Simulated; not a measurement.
# Run report: C3H4AlF, geometry relaxation

- system: C3H4AlF, SMILES C#[C][Al]([CH3])[F]
- method: MP2/6-31G*, RHF

The geometry comes from this level: PBE0-D4/def2-TZVP. Figures and captions count atoms from 1; the log counts them from 0 in places.

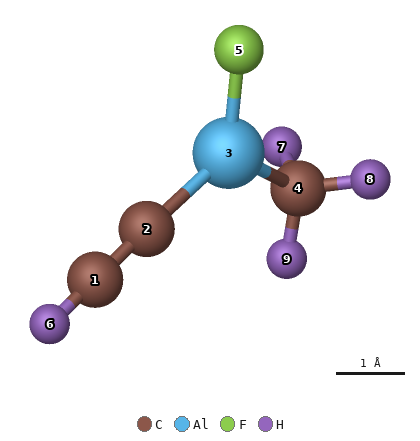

**Figure 1.** The starting structure (ball-and-stick view, seen at an oblique angle; atoms are numbered from 1 in the order of the input). Sticks mark near contacts. Bond lengths as drawn: Al–C 1.90 to 1.93 Å, Al–F 1.65 Å, C–C 1.21 Å and C–H 1.07 to 1.09 Å.

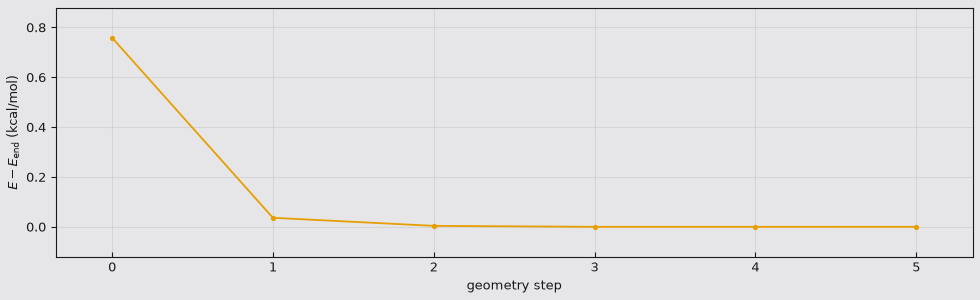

**Figure 2.** Progress of the relaxation, step by step (the first geometry is step 0 here and step 1 in the log).

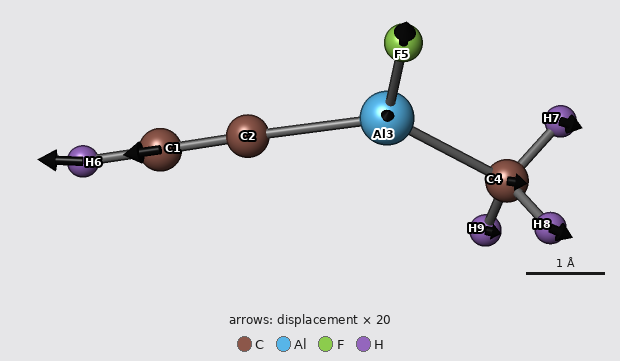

**Figure 3.** The starting structure with the displacements as black arrows, magnified 20 times (ball-and-stick view, seen at a tilt). The two geometries are laid on each other by the best rigid fit. The largest move after the best rigid fit is that of H6, 0.030 Å. By element the largest moves are H 0.030 Å, C 0.026 Å, F 0.024 Å, Al 0.008 Å. Among the contacts that change: C1–C2 1.210 → 1.233 Å, Al3–F5 1.650 → 1.665 Å, Al3–C4 1.931 → 1.946 Å, C2–Al3 1.900 → 1.906 Å. The energy falls by 0.76 kcal/mol in 5 geometry steps. The largest force component goes from 2.1 to 0.0015 eV/Å. (Atoms are counted from 1 in the order of the input.)

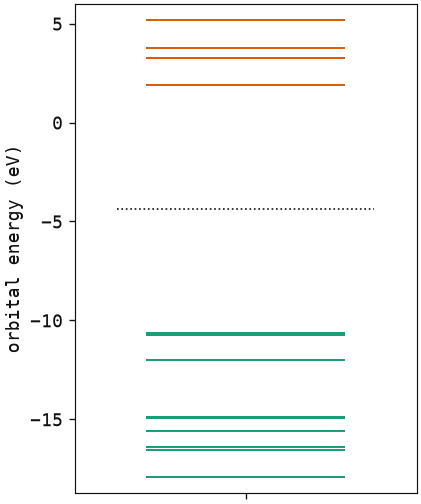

**Figure 4.** Orbital energies near the frontier (SCF reference); the dotted line parts filled from empty levels, and levels within 0.02 eV of each other stand side by side. Highest filled −10.65 eV, lowest empty 1.90 eV, 12.55 eV apart.

The input that produced these results follows, with the program's output.

Input file
```yaml
crystal:
  periodic: [false, false, false]
  atoms:
    - {symbol: C, position_ang: [0.214800, 2.769900, 0.344200]}
    - {symbol: C, position_ang: [0.305500, 1.631300, -0.055000]}
    - {symbol: Al, position_ang: [0.406600, -0.178300, -0.626600]}
    - {symbol: C, position_ang: [-0.438400, -1.662200, 0.274100]}
    - {symbol: F, position_ang: [1.286200, -0.460300, -1.993400]}
    - {symbol: H, position_ang: [0.139200, 3.776200, 0.690400]}
    - {symbol: H, position_ang: [-1.159600, -2.156900, -0.383600]}
    - {symbol: H, position_ang: [0.298900, -2.419800, 0.555700]}
    - {symbol: H, position_ang: [-0.964600, -1.346100, 1.177300]}
basis:
  gaussian:
    orbitals: "6-31G*"
relax:
  f_tol: 0.002
correlation:
  method: mp2
output:
  orbitals: {seedname: orbitals}
```

Launched with:
```bash
dft run input.yaml --threads 1 --pin off --max-ram 3480MiB --events-out events.jsonl --progress --plain --runs-dir runs
```

Log
```
The last accepted step is kept in runs//last_step.txt (removed where the run ends without a failure and the disk answers)
Functional definition: HF
  name "HF"
  exchange = exact_x
  correlation = 0
these checks for a lower state are left out or cut short: cluster_reference
927 factors; integrals over basis functions are off by at most 3.6e-4 eV
mean field evaluation 1: about -12440.8436 eV, gradient 3.8e1 eV
mean field evaluation 2: about -12440.9121 eV, gradient 3.8e1 eV
mean field evaluation 4: about -12444.1150 eV, gradient 3.3e0 eV
mean field evaluation 8: about -12444.1542 eV, gradient 4.3e-4 eV
mean field -12444.15416688 eV, -457.3142306820 hartree, gradient 9.5e-6 eV, S^2 0.000000; 0 other end points of the search recorded, 0 dependent functions left out
9 core orbitals not correlated: weight in the atoms' cores, before any rotation towards them, 1.000 or more for the frozen orbitals, at most 0.000 for the correlated occupied ones
reference -12444.15416688 eV, -457.3142306820 hartree; 13, 13 occupied and 65, 65 virtual orbitals, 927 factors
second order -16.34946937 eV of doubles, -0.00000000 eV of singles
the calculation of the forces begins
relax step   1: F+E_penalty+E_count = -12460.50363625 eV  Δ(F+E_penalty+E_count) = +0.000e0 eV  max|allowed force component| = 2.077e0 eV/Å  Δτ_max = 0.0000 Å  (52 SCF iters, accepted)
these checks for a lower state are left out or cut short: starts, cluster_reference, orbital_swaps, neighbouring_geometries, increment
927 factors; integrals over basis functions are off by at most 3.6e-4 eV
mean field evaluation 16: about -12444.0977 eV, gradient 4.0e-1 eV
mean field -12444.09811678 eV, -457.3121708790 hartree, gradient 1.1e-6 eV, S^2 0.000000; 0 other end points of the search recorded, 0 dependent functions left out
9 core orbitals not correlated: weight in the atoms' cores, before any rotation towards them, 1.000 or more for the frozen orbitals, at most 0.000 for the correlated occupied ones
reference -12444.09811678 eV, -457.3121708790 hartree; 13, 13 occupied and 65, 65 virtual orbitals, 927 factors
second order -16.43684529 eV of doubles, -0.00000000 eV of singles
the calculation of the forces begins
relax step   2: F+E_penalty+E_count = -12460.53496207 eV  Δ(F+E_penalty+E_count) = -3.133e-2 eV  max|allowed force component| = 2.282e-1 eV/Å  Δτ_max = 0.0238 Å  (53 SCF iters, accepted)
these checks for a lower state are left out or cut short: starts, cluster_reference, orbital_swaps, neighbouring_geometries, increment
927 factors; integrals over basis functions are off by at most 3.6e-4 eV
mean field -12444.09129812 eV, -457.3119202978 hartree, gradient 5.8e-6 eV, S^2 0.000000; 0 other end points of the search recorded, 0 dependent functions left out
9 core orbitals not correlated: weight in the atoms' cores, before any rotation towards them, 1.000 or more for the frozen orbitals, at most 0.000 for the correlated occupied ones
reference -12444.09129812 eV, -457.3119202978 hartree; 13, 13 occupied and 65, 65 virtual orbitals, 927 factors
second order -16.44506642 eV of doubles, -0.00000000 eV of singles
the calculation of the forces begins
mean field evaluation 32: about -12444.0913 eV, gradient 5.8e-6 eV
relax step   3: F+E_penalty+E_count = -12460.53636454 eV  Δ(F+E_penalty+E_count) = -1.402e-3 eV  max|allowed force component| = 7.257e-2 eV/Å  Δτ_max = 0.0077 Å  (37 SCF iters, accepted)
these checks for a lower state are left out or cut short: starts, cluster_reference, orbital_swaps, neighbouring_geometries, increment
927 factors; integrals over basis functions are off by at most 3.6e-4 eV
mean field -12444.09039781 eV, -457.3118872120 hartree, gradient 2.8e-6 eV, S^2 0.000000; 0 other end points of the search recorded, 0 dependent functions left out
9 core orbitals not correlated: weight in the atoms' cores, before any rotation towards them, 1.000 or more for the frozen orbitals, at most 0.000 for the correlated occupied ones
reference -12444.09039781 eV, -457.3118872120 hartree; 13, 13 occupied and 65, 65 virtual orbitals, 927 factors
second order -16.44613489 eV of doubles, -0.00000000 eV of singles
the calculation of the forces begins
relax step   4: F+E_penalty+E_count = -12460.53653270 eV  Δ(F+E_penalty+E_count) = -1.682e-4 eV  max|allowed force component| = 5.833e-3 eV/Å  Δτ_max = 0.0057 Å  (35 SCF iters, accepted)
these checks for a lower state are left out or cut short: starts, cluster_reference, orbital_swaps, neighbouring_geometries, increment
927 factors; integrals over basis functions are off by at most 3.6e-4 eV
mean field -12444.09052349 eV, -457.3118918309 hartree, gradient 2.1e-6 eV, S^2 0.000000; 0 other end points of the search recorded, 0 dependent functions left out
9 core orbitals not correlated: weight in the atoms' cores, before any rotation towards them, 1.000 or more for the frozen orbitals, at most 0.000 for the correlated occupied ones
reference -12444.09052349 eV, -457.3118918309 hartree; 13, 13 occupied and 65, 65 virtual orbitals, 927 factors
second order -16.44600996 eV of doubles, -0.00000000 eV of singles
the calculation of the forces begins
relax step   5: F+E_penalty+E_count = -12460.53653345 eV  Δ(F+E_penalty+E_count) = -7.544e-7 eV  max|allowed force component| = 2.440e-3 eV/Å  Δτ_max = 0.0010 Å  (36 SCF iters, accepted)
these checks for a lower state are left out or cut short: starts, cluster_reference, orbital_swaps, neighbouring_geometries, increment
927 factors; integrals over basis functions are off by at most 3.6e-4 eV
mean field -12444.09053729 eV, -457.3118923380 hartree, gradient 2.4e-6 eV, S^2 0.000000; 0 other end points of the search recorded, 0 dependent functions left out
9 core orbitals not correlated: weight in the atoms' cores, before any rotation towards them, 1.000 or more for the frozen orbitals, at most 0.000 for the correlated occupied ones
reference -12444.09053729 eV, -457.3118923380 hartree; 13, 13 occupied and 65, 65 virtual orbitals, 927 factors
second order -16.44599719 eV of doubles, -0.00000000 eV of singles
the calculation of the forces begins
relax step   6: F+E_penalty+E_count = -12460.53653448 eV  Δ(F+E_penalty+E_count) = -1.030e-6 eV  max|allowed force component| = 1.491e-3 eV/Å  Δτ_max = 0.0003 Å  (32 SCF iters, accepted)
these checks for a lower state are left out or cut short: cluster_reference
927 factors; integrals over basis functions are off by at most 3.6e-4 eV
mean field evaluation 64: about -12444.0875 eV, gradient 2.6e-1 eV
mean field -12444.09053729 eV, -457.3118923380 hartree, gradient 2.4e-6 eV, S^2 0.000000; 1 other end points of the search recorded, 0 dependent functions left out
9 core orbitals not correlated: weight in the atoms' cores, before any rotation towards them, 1.000 or more for the frozen orbitals, at most 0.000 for the correlated occupied ones
reference -12444.09053729 eV, -457.3118923380 hartree; 13, 13 occupied and 65, 65 virtual orbitals, 927 factors
second order -16.44599719 eV of doubles, -0.00000000 eV of singles
the calculation of the forces begins
Total energy: -12460.53653448 eV, -457.9162715871 hartree
Atom 0 at     0.213107     2.794369     0.352315 Å, force    -0.000907    -0.000124     0.001491 eV/Å
Atom 1 at     0.304020     1.633230    -0.052780 Å, force     0.000264    -0.000263    -0.000821 eV/Å
Atom 2 at     0.410713    -0.179666    -0.632951 Å, force     0.000790    -0.000352    -0.000291 eV/Å
Atom 3 at    -0.441110    -1.675252     0.274846 Å, force    -0.000032     0.000708     0.000100 eV/Å
Atom 4 at     1.299122    -0.463463    -2.012818 Å, force    -0.000516     0.000083     0.000512 eV/Å
Atom 5 at     0.142240     3.805570     0.692847 Å, force     0.000440     0.000258    -0.000678 eV/Å
Atom 6 at    -1.166575    -2.170488    -0.378790 Å, force    -0.000181    -0.000218    -0.000026 eV/Å
Atom 7 at     0.293830    -2.434192     0.561781 Å, force     0.000097    -0.000086    -0.000082 eV/Å
Atom 8 at    -0.966747    -1.356309     1.178650 Å, force     0.000046    -0.000007    -0.000205 eV/Å
Dipole moment:    -0.215952     0.062629     0.333490 e Å
Checks for a lower state left out: cluster_reference
```

Trajectory as extended XYZ (Å, eV, eV/Å), 6 frames, from step=1 to step=6
```
9
Properties=species:S:1:pos:R:3:forces:R:3 step=1 energy=-12460.50364
C     0.2148    2.7699    0.3442   -0.1719   2.0769   0.7379
C     0.3055    1.6313   -0.0550    0.1509  -2.0287  -0.6962
Al    0.4066   -0.1783   -0.6266   -0.1371   0.1707   0.2445
C    -0.4384   -1.6622    0.2741   -0.0700  -0.1424   0.0616
F     1.2862   -0.4603   -1.9934    0.2766  -0.0981  -0.4324
H     0.1392    3.7762    0.6904    0.0005   0.0822   0.0185
H    -1.1596   -2.1569   -0.3836   -0.0321  -0.0176   0.0054
H     0.2989   -2.4198    0.5557    0.0043  -0.0260   0.0304
H    -0.9646   -1.3461    1.1773   -0.0211  -0.0170   0.0303
9
Properties=species:S:1:pos:R:3:forces:R:3 step=2 energy=-12460.53496
C     0.2141    2.7913    0.3502   -0.0085   0.0218   0.0179
C     0.3070    1.6317   -0.0569   -0.0006  -0.0279  -0.0053
Al    0.4110   -0.1810   -0.6332   -0.1010   0.0874   0.1686
C    -0.4397   -1.6704    0.2741   -0.0347  -0.0761   0.0309
F     1.2936   -0.4659   -2.0060    0.1467  -0.0501  -0.2282
H     0.1387    3.7993    0.6964    0.0025   0.0382   0.0052
H    -1.1643   -2.1668   -0.3795   -0.0072   0.0007  -0.0048
H     0.2944   -2.4302    0.5603    0.0076  -0.0028   0.0054
H    -0.9662   -1.3543    1.1779   -0.0046   0.0088   0.0103
9
Properties=species:S:1:pos:R:3:forces:R:3 step=3 energy=-12460.53636
C     0.2136    2.7936    0.3515   -0.0029  -0.0328  -0.0032
C     0.3065    1.6332   -0.0561   -0.0028   0.0273   0.0094
Al    0.4118   -0.1803   -0.6350   -0.0377   0.0286   0.0656
C    -0.4407   -1.6729    0.2748   -0.0093  -0.0254   0.0058
F     1.2981   -0.4663   -2.0123    0.0461  -0.0153  -0.0726
H     0.1387    3.8026    0.6974    0.0038   0.0051  -0.0044
H    -1.1663   -2.1692   -0.3781    0.0008   0.0030  -0.0007
H     0.2935   -2.4325    0.5624    0.0015   0.0032  -0.0008
H    -0.9666   -1.3545    1.1785    0.0005   0.0063   0.0009
9
Properties=species:S:1:pos:R:3:forces:R:3 step=4 energy=-12460.53653
C     0.2130    2.7940    0.3523   -0.0011  -0.0026   0.0014
C     0.3040    1.6328   -0.0528    0.0012   0.0058  -0.0001
Al    0.4111   -0.1798   -0.6333   -0.0005  -0.0019  -0.0011
C    -0.4411   -1.6749    0.2748   -0.0011   0.0002   0.0029
F     1.2993   -0.4636   -2.0133   -0.0004   0.0003   0.0010
H     0.1419    3.8050    0.6933    0.0006   0.0002  -0.0011
H    -1.1667   -2.1702   -0.3785   -0.0004  -0.0007  -0.0009
H     0.2937   -2.4338    0.5620    0.0002  -0.0011   0.0002
H    -0.9667   -1.3555    1.1786    0.0015  -0.0003  -0.0022
9
Properties=species:S:1:pos:R:3:forces:R:3 step=5 energy=-12460.53653
C     0.2132    2.7946    0.3522   -0.0010  -0.0010   0.0014
C     0.3041    1.6334   -0.0528   -0.0004   0.0004   0.0005
Al    0.4106   -0.1796   -0.6327    0.0013  -0.0019  -0.0023
C    -0.4411   -1.6755    0.2748   -0.0007   0.0024   0.0018
F     1.2989   -0.4634   -2.0126    0.0000   0.0002   0.0001
H     0.1423    3.8058    0.6928    0.0006   0.0004  -0.0009
H    -1.1666   -2.1707   -0.3788   -0.0003   0.0003  -0.0006
H     0.2938   -2.4344    0.5617    0.0006   0.0001   0.0000
H    -0.9667   -1.3565    1.1786   -0.0001  -0.0010  -0.0001
9
Properties=species:S:1:pos:R:3:forces:R:3 step=6 energy=-12460.53653
C     0.2131    2.7944    0.3523   -0.0009  -0.0001   0.0015
C     0.3040    1.6332   -0.0528    0.0003  -0.0003  -0.0008
Al    0.4107   -0.1797   -0.6330    0.0008  -0.0004  -0.0003
C    -0.4411   -1.6753    0.2748    0.0000   0.0007   0.0001
F     1.2991   -0.4635   -2.0128   -0.0005   0.0001   0.0005
H     0.1422    3.8056    0.6928    0.0004   0.0003  -0.0007
H    -1.1666   -2.1705   -0.3788   -0.0002  -0.0002   0.0000
H     0.2938   -2.4342    0.5618    0.0001  -0.0001  -0.0001
H    -0.9667   -1.3563    1.1786    0.0000   0.0000  -0.0002
```

Results in brief

- outcome: converged
- total energy: −457.916272 hartree
- SCF energy: −457.311892 hartree
- MP2 energy: −457.916272 hartree
- correlation energy: −0.604379 hartree
- basis functions: 87
- largest force: 0.002 eV/Å
- SCF solution under orbital rotations: stable
- HOMO of the SCF reference: −10.65 eV
- LUMO of the SCF reference: 1.90 eV
- hardware: 1 thread of Arm Neoverse V1, 24 GiB of memory available, shared host
- wall time: 25 s
- peak memory: 0.18 GiB
